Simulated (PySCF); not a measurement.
**CH7AsSi: NMR shielding calculation**

System: CH7AsSi.
Method: GIAO PBE0/3-21G NMR shielding, non-relativistic, gas phase (PySCF 2.14.0).

The geometry comes from this level: GFN2-xTB. Figures and captions count atoms from 1; the log counts them from 0 in places.

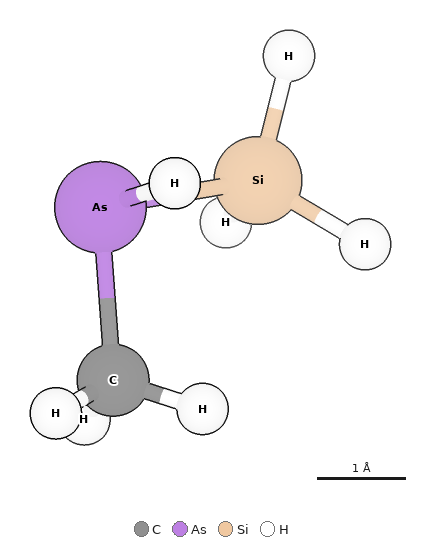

Figure 1. The structure as given in the input (ball-and-stick view, seen at a tilt). Bond lengths as drawn: As–C 1.98 Å, As–H 1.51 Å, As–Si 2.32 Å, C–H 1.09 Å and H–Si 1.47 Å.

The input
```
{"job": {"kind": "nmr", "xc": "PBE0", "basis": "3-21G", "pop": true}, "charge": 0, "multiplicity": 1}
C      1.612021     0.185731     0.141487
As     0.282992    -1.275159     0.034887
Si    -1.608430     0.072528     0.120320
H      2.612142    -0.219352     0.297847
H      1.392025     0.886799     0.944735
H      1.618286     0.730389    -0.803128
H      0.254772    -1.531185     1.521490
H     -2.817978    -0.728820     0.330193
H     -1.762673     0.786597    -1.155186
H     -1.574274     1.097127     1.173591
```

The first line tells a small driver script what to run in PySCF; the rest is the geometry in Å.

Run on 1 CPU thread, shared host.

Command:
```bash
OMP_NUM_THREADS=1 python <driver script> task.json out
```

Log
```
coarse grid: 36232 points
cycle   1  E = -2554.6709959549  dE = -2.292e+00  |g| = 2.519e-01  |ddm| = 2.692e+00
cycle   2  E = -2554.6716123092  dE = -6.164e-04  |g| = 2.466e-01  |ddm| = 7.351e-01
cycle   3  E = -2554.6912030715  dE = -1.959e-02  |g| = 2.779e-02  |ddm| = 3.866e-01
cycle   4  E = -2554.6914083962  dE = -2.053e-04  |g| = 9.700e-03  |ddm| = 5.092e-02
cycle   5  E = -2554.6914434376  dE = -3.504e-05  |g| = 1.242e-03  |ddm| = 1.735e-02
cycle   6  E = -2554.6914441231  dE = -6.855e-07  |g| = 2.720e-04  |ddm| = 3.028e-03
final grid: 73816 points
cycle   7  E = -2554.6914390247  dE = -2.674e-08  |g| = 1.547e-04  |ddm| = 1.056e-03
cycle   8  E = -2554.6914390282  dE = -3.507e-09  |g| = 1.266e-04  |ddm| = 4.331e-04
cycle   9  E = -2554.6914390336  dE = -5.451e-09  |g| = 1.693e-05  |ddm| = 1.825e-04
cycle  10  E = -2554.6914390337  dE = -9.004e-11  |g| = 2.887e-06  |ddm| = 2.604e-05
```

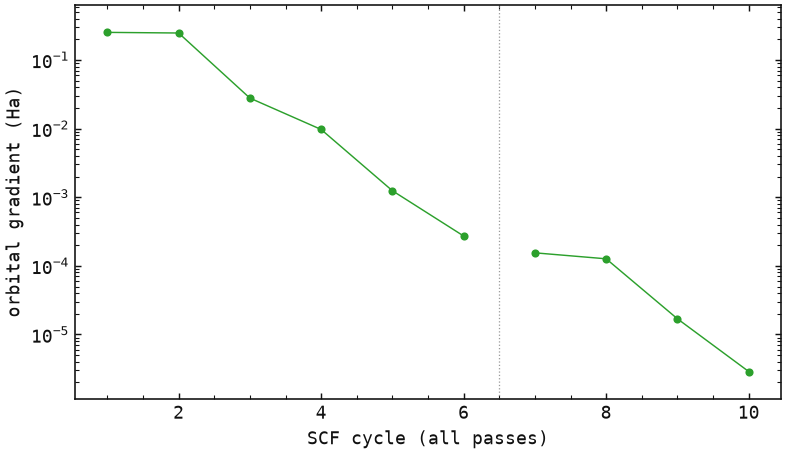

Figure 2. Convergence of the self-consistent field: orbital gradient against the SCF cycle. The dotted line marks the change from a coarse to the final integration grid. The first 6 cycles use a coarse grid, the final grid takes over at cycle 7, and the field converges after 10 cycles in all.

```
converged SCF energy = -2554.6914390337

GIAO shielding tensors (ppm)
atom      isotropic    diamagn.    paramagn.     s11        s22        s33       span
  0 C      208.748     252.721     -43.973    204.337    206.122    215.783     11.446
  1 As    2115.079    2866.832    -751.753   1981.436   2028.057   2335.744    354.308
  2 Si     533.888     876.892    -343.005    503.016    536.698    561.950     58.933
  3 H       32.232      30.858       1.374     26.372     28.833     41.490     15.118
  4 H       32.019      30.890       1.128     25.385     30.256     40.415     15.030
  5 H       32.578      30.846       1.732     27.140     29.698     40.896     13.756
  6 H       30.195      29.873       0.322     22.857     25.748     41.980     19.123
  7 H       29.524      29.483       0.041     25.617     26.623     36.331     10.714
  8 H       29.527      29.519       0.008     25.834     27.001     35.746      9.912
  9 H       29.424      29.580      -0.156     25.568     26.824     35.879     10.312
```

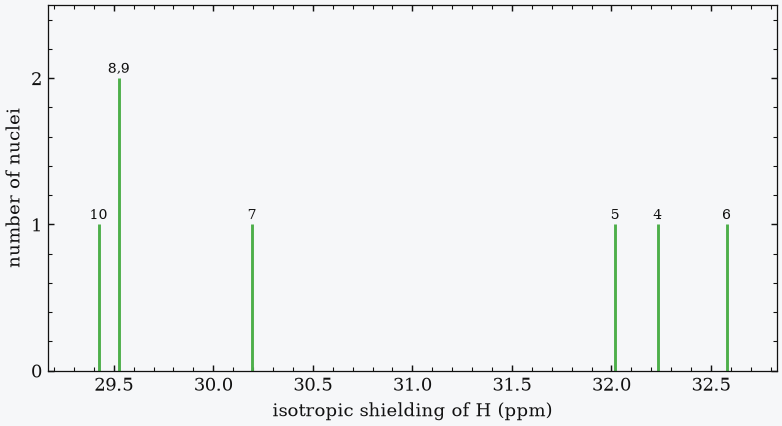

Figure 3. Isotropic shieldings of the hydrogen nuclei in this fixed geometry, labelled by atom number; shielding grows to the right, so chemical shift grows to the left. The least shielded is H10 (29.4 ppm), the most shielded H6 (32.6 ppm).

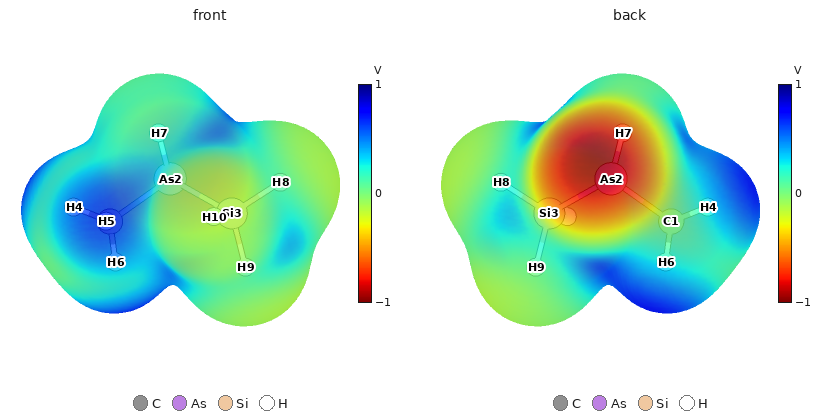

Figure 4. The molecular electrostatic potential painted on the density surface at 0.001 e/bohr³, seen at a tilt and from behind; red is negative and blue positive. Its dipole moment is 1.14 D.

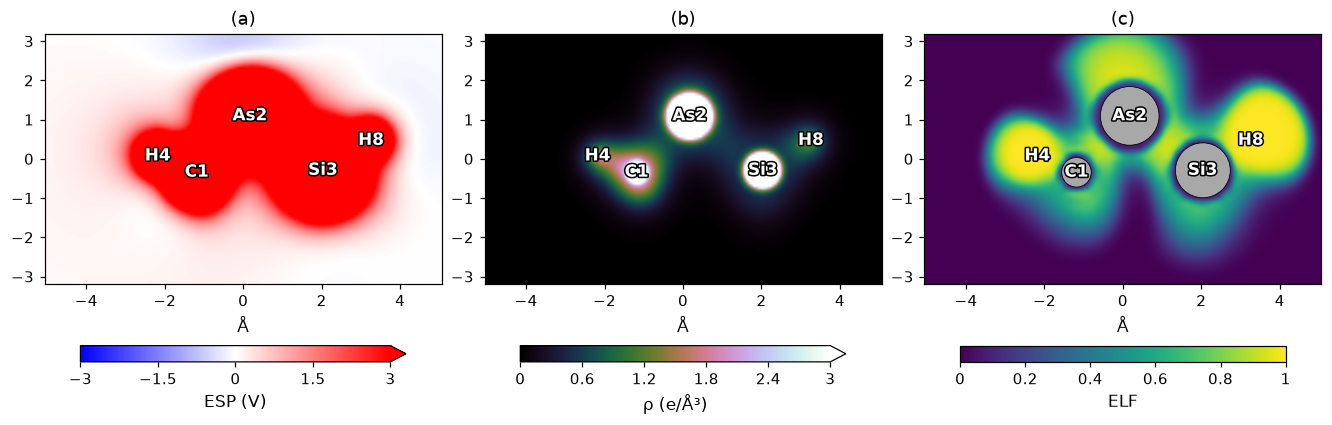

Figure 5. (a) molecular electrostatic potential; (b) electron density; (c) ELF on the plane of atoms C1, As2 and Si3. Grey discs, where drawn, cover atomic cores. The section cuts through C, As, Si and H sites. Si–As (2.32 Å): ρ is about 0.57 e/Å³ halfway; the ELF peaks at about 0.90 between the atoms, which marks localised, shared-pair bonding. Si–H (1.47 Å): ρ is about 0.68 e/Å³ halfway; the ELF climbs to about 1 towards the hydrogen.

Key numbers

```tsv
quantity	value
outcome	converged
total energy	−2554.691439 hartree
HOMO	−6.90 eV
LUMO	0.58 eV
dipole moment	1.14 D
isotropic shielding, C	208.7 ppm
isotropic shielding, As	2115.1 ppm
isotropic shielding, Si	533.9 ppm
isotropic shielding, H	29.4 to 32.6 ppm
wall time	6.2 s
peak memory	0.35 GiB
```

Notes

Settings chosen away from the usual ones: PBE0/3-21G. Spin–orbit coupling is left out, which matters for the heavy atoms.

Hardware used: one thread of Intel Xeon Platinum 8488C. The machine was shared with other jobs.
